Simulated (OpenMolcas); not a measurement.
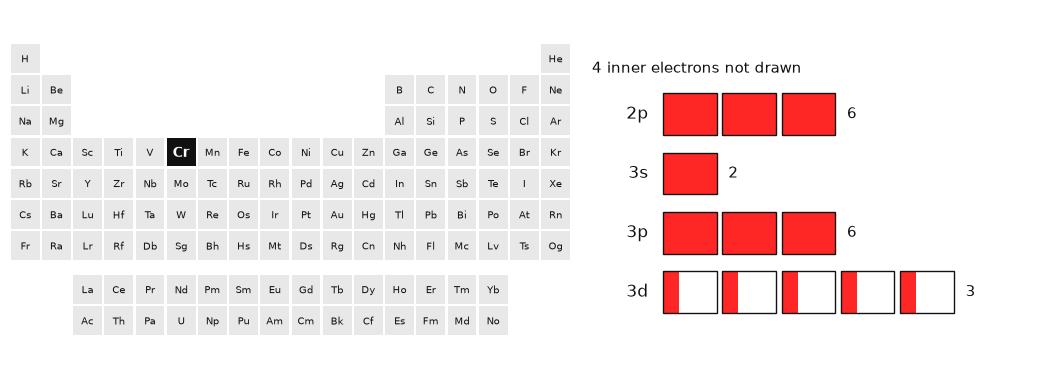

*Left, the place of chromium in the periodic table; right, the outer shells of the leading configuration of the lowest level: a box for each of the 2l + 1 orbitals, shaded by the share of the shell that is filled, with the electron count at the right.*

Multiconfigurational calculation for Cr³⁺ complex

- system: Cr³⁺ with 6 ligands (H2O; tetragonal octahedron, 1.92 Å), with no charges around it.
- method: state-averaged SS-CASPT2, IPEA shift 0.25, imaginary shift 0.1 hartree, closed shells 3s 3p of the metal and the valence shells of the ligands correlated, active space 3 electrons in the shell 3d, basis ANO-RCC-VTZP on the metal and ANO-RCC-VDZP on the ligands, DKH2 scalar Hamiltonian, spin-orbit coupling by RASSI with atomic mean-field integrals (OpenMolcas)

Input:
```
&GATEWAY
Coord
19

Cr 0.0 0.0 0.0
O 1.920000 0.000000 0.000000
H 2.496978 0.779741 0.000000
H 2.496978 -0.779741 0.000000
O 0.000000 1.920000 0.000000
H 0.000000 2.496978 0.779741
H 0.000000 2.496978 -0.779741
O -1.920000 0.000000 0.000000
H -2.496978 0.779741 0.000000
H -2.496978 -0.779741 0.000000
O 0.000000 -1.920000 0.000000
H 0.000000 -2.496978 0.779741
H 0.000000 -2.496978 -0.779741
O 0.000000 0.000000 1.824000
H 0.779741 0.000000 2.400978
H -0.779741 0.000000 2.400978
O 0.000000 0.000000 -1.824000
H 0.779741 0.000000 -2.400978
H -0.779741 0.000000 -2.400978
Basis=Cr.ANO-RCC-VTZP,H.ANO-RCC-VDZP,O.ANO-RCC-VDZP
Group=XYZ
NoMove
AngMom=0.0 0.0 0.0
AMFI
RICD
&SEWARD
&RASSCF
FileOrb=start.orb
Symmetry=1
Spin=4
nActEl=3 0 0
Inactive=18 21
Ras2=5 0
CIRoot=10 10 1
SDav=10
CIMx=300
Iter=150 100
PrWF=0.3
OrbListing=Nothing
MaxOrb=0
LevShft=1.0
>>> COPY $Project.JobIph JOB001
&RASSCF
FileOrb=start.orb
Symmetry=1
Spin=2
nActEl=3 0 0
Inactive=18 21
Ras2=5 0
CIRoot=40 40 1
SDav=40
CIMx=300
Iter=150 100
PrWF=0.3
OrbListing=Nothing
MaxOrb=0
LevShft=1.0
>>> COPY $Project.JobIph JOB002
&RASSI
NrOfJobIphs=2 10 40
1 2 3 4 5 6 7 8 9 10
1 2 3 4 5 6 7 8 9 10 11 12 13 14 15 16 17 18 19 20 21 22 23 24 25 26 27
28 29 30 31 32 33 34 35 36 37 38 39 40
IphNames
JOB001
JOB002
EJob
SpinOrbit
DIPRint=1.0
SOCoupling=1000.0
Subsets=2
Property=9
'ANGMOM' 1 'ANGMOM' 2 'ANGMOM' 3 'MLTPL  1' 1 'MLTPL  1' 2 'MLTPL  1' 3
'AMFI' 1 'AMFI' 2 'AMFI' 3
SOProperty=3
'ANGMOM' 1 'ANGMOM' 2 'ANGMOM' 3
>>> COPY JOB001 $Project.JobIph
&CASPT2
Multistate=10 1 2 3 4 5 6 7 8 9 10
NoMult
Frozen=5 6
IPEA=0.25
Imaginary=0.1
MaxIter=60
WThr=0.0 0.3 0.05
PrWF=0.5
NoMix
>>> COPY JOB002 $Project.JobIph
&CASPT2
Multistate=40 1 2 3 4 5 6 7 8 9 10 11 12 13 14 15 16 17 18 19 20 21 22
23 24 25 26 27 28 29 30 31 32 33 34 35 36 37 38 39 40
NoMult
Frozen=5 6
IPEA=0.25
Imaginary=0.1
MaxIter=60
WThr=0.0 0.3 0.05
PrWF=0.5
NoMix
```

The file start.orb holds starting orbitals from an earlier step. A driver script formed the levels outside the program, from RASSI's spin-orbit matrix and the CASPT2 energies (for multi-state variants, the effective Hamiltonian), averaged over the components of each term or state. The log and the time are those of the CASPT2 step.

Launched with:
```bash
OMP_NUM_THREADS=1 MOLCAS_MEM=2457 MOLCAS_PROJECT=a pymolcas a.inp > a.log  # once for each step of the input, in one work folder
```

Output (extracts):
```
--- CASPT2 ---
Orbital specifications:
      -----------------------

      Symmetry species                           1   2
                                                ag  au
      Frozen orbitals                            5   6
      Inactive orbitals                         13  15
      Active orbitals                            5   0
      Secondary orbitals                        79  80
      Deleted orbitals                           0   0
      Number of basis functions                102 101
Type of calculation                        SS-CASPT2
      Fock operator                              state-specific
      IPEA shift                                 0.25
      Real shift                                 0.00
      Imaginary shift                            0.10
      The input orbitals will be transformed to quasi-canonical
Reference energy:       -1505.3555781350
      E2 (Non-variational):      -1.7331839869
      Shift correction:          -0.0012048325
      E2 (Variational):          -1.7343888195
      Total energy:           -1507.0899669544
      Residual norm:              0.0000001935
      Reference weight:           0.70819
      Contributions to the CASPT2 correlation energy
      Active & Virtual Only:         -0.0210162798
      One Inactive Excited:          -0.2032076139
      Two Inactive Excited:          -1.5089600932
Reference energy:       -1505.2752711473
      E2 (Non-variational):      -1.7245486308
      Shift correction:          -0.0011896319
      E2 (Variational):          -1.7257382627
      Total energy:           -1507.0010094100
      Residual norm:              0.0000003932
      Reference weight:           0.70993
      Contributions to the CASPT2 correlation energy
      Active & Virtual Only:         -0.0201065498
      One Inactive Excited:          -0.2048426363
      Two Inactive Excited:          -1.4995994447
::    CASPT2 Root  1     Total energy:  -1507.08996695
::    CASPT2 Root  2     Total energy:  -1507.00100941
::    CASPT2 Root  3     Total energy:  -1506.99396138
::    CASPT2 Root  4     Total energy:  -1506.98808436
::    CASPT2 Root  5     Total energy:  -1506.96431915
::    CASPT2 Root  6     Total energy:  -1506.95862790
::    CASPT2 Root  7     Total energy:  -1506.94733029
::    CASPT2 Root  8     Total energy:  -1506.88423358
::    CASPT2 Root  9     Total energy:  -1506.88428979
::    CASPT2 Root 10     Total energy:  -1506.87794512
--- CASPT2 ---
Orbital specifications:
      -----------------------

      Symmetry species                           1   2
                                                ag  au
      Frozen orbitals                            5   6
      Inactive orbitals                         13  15
      Active orbitals                            5   0
      Secondary orbitals                        79  80
      Deleted orbitals                           0   0
      Number of basis functions                102 101
Type of calculation                        SS-CASPT2
      Fock operator                              state-specific
      IPEA shift                                 0.25
      Real shift                                 0.00
      Imaginary shift                            0.10
      The input orbitals will be transformed to quasi-canonical
Reference energy:       -1505.2675101976
      E2 (Non-variational):      -1.7555965524
      Shift correction:          -0.0012411151
      E2 (Variational):          -1.7568376674
      Total energy:           -1507.0243478650
      Residual norm:              0.0000001602
      Reference weight:           0.70440
      Contributions to the CASPT2 correlation energy
      Active & Virtual Only:         -0.0290704333
      One Inactive Excited:          -0.2101889823
      Two Inactive Excited:          -1.5163371367
Reference energy:       -1505.2669633011
      E2 (Non-variational):      -1.7559541069
      Shift correction:          -0.0012435022
      E2 (Variational):          -1.7571976091
      Total energy:           -1507.0241609102
      Residual norm:              0.0000001624
      Reference weight:           0.70428
      Contributions to the CASPT2 correlation energy
      Active & Virtual Only:         -0.0289574075
      One Inactive Excited:          -0.2107956518
      Two Inactive Excited:          -1.5162010476
::    CASPT2 Root  1     Total energy:  -1507.02434786
::    CASPT2 Root  2     Total energy:  -1507.02416091
::    CASPT2 Root  3     Total energy:  -1507.02121614
::    CASPT2 Root  4     Total energy:  -1507.02087019
::    CASPT2 Root  5     Total energy:  -1507.02027224
::    CASPT2 Root  6     Total energy:  -1506.98928666
::    CASPT2 Root  7     Total energy:  -1506.98743437
::    CASPT2 Root  8     Total energy:  -1506.98699946
::    CASPT2 Root  9     Total energy:  -1506.94638965
::    CASPT2 Root 10     Total energy:  -1506.93313658
::    CASPT2 Root 11     Total energy:  -1506.93234199
::    CASPT2 Root 12     Total energy:  -1506.93038353
::    CASPT2 Root 13     Total energy:  -1506.92651854
::    CASPT2 Root 14     Total energy:  -1506.91880830
::    CASPT2 Root 15     Total energy:  -1506.92467171
::    CASPT2 Root 16     Total energy:  -1506.91257891
::    CASPT2 Root 17     Total energy:  -1506.91798036
::    CASPT2 Root 18     Total energy:  -1506.90753554
::    CASPT2 Root 19     Total energy:  -1506.90143365
::    CASPT2 Root 20     Total energy:  -1506.88831201
::    CASPT2 Root 21     Total energy:  -1506.87898596
::    CASPT2 Root 22     Total energy:  -1506.87278320
::    CASPT2 Root 23     Total energy:  -1506.86200793
::    CASPT2 Root 24     Total energy:  -1506.86881850
::    CASPT2 Root 25     Total energy:  -1506.82814350
::    CASPT2 Root 26     Total energy:  -1506.83217783
::    CASPT2 Root 27     Total energy:  -1506.82682617
::    CASPT2 Root 28     Total energy:  -1506.83174797
::    CASPT2 Root 29     Total energy:  -1506.82259043
::    CASPT2 Root 30     Total energy:  -1506.80925010
```

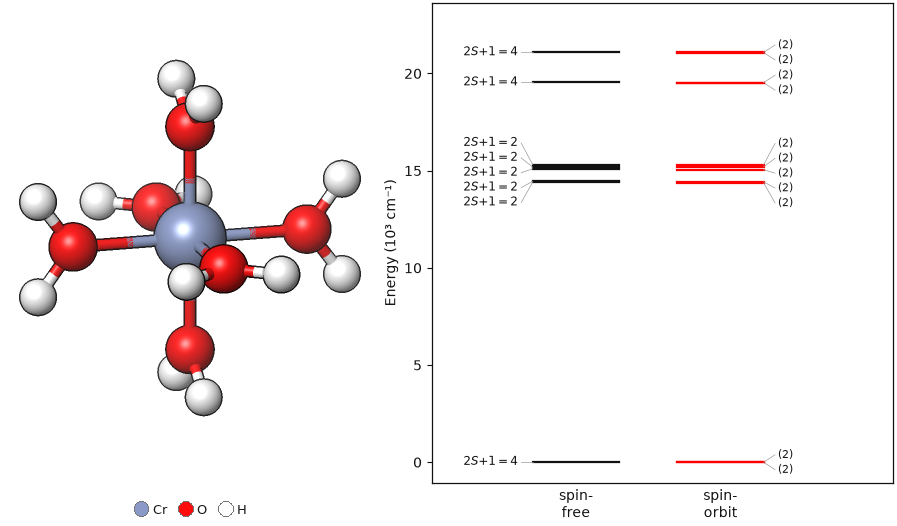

*Cr³⁺ (3d³) with 6 ligands, H₂O, at 1.92 Å (arrangement: tetragonal octahedron, Ci), axial distortion 0.95, and its levels. Labels give the representation in O, Td, D4 or D3 as the site allows (double group for half-integer spin) where it could be assigned and, in brackets, the degeneracy; spin-free states, where drawn, share the zero of the spin-orbit levels.*

The ground level is a Kramers doublet, 100 % from states of spin multiplicity 4. Its principal g values are 1.27, 1.65 and 5.54, easy-axis. The next level lies at 0.18 cm⁻¹.

Key numbers:

- outcome: converged
- energy of the lowest spin-free term: −1507.08997 hartree
- energy of the lowest spin-orbit level: −1507.09002 hartree
- CASPT2 correlation energy: −1.7344 hartree
- largest spread among components of a term: 0.0 cm⁻¹
- lowest reference weight: 0.701
- hardware: 1 thread of Arm Neoverse V2, 24 GiB of memory available, shared host
- wall time: 6.9 min
- peak memory: 0.2 GiB

Remarks:

To bear in mind: distances are set from ionic radii, not optimised.
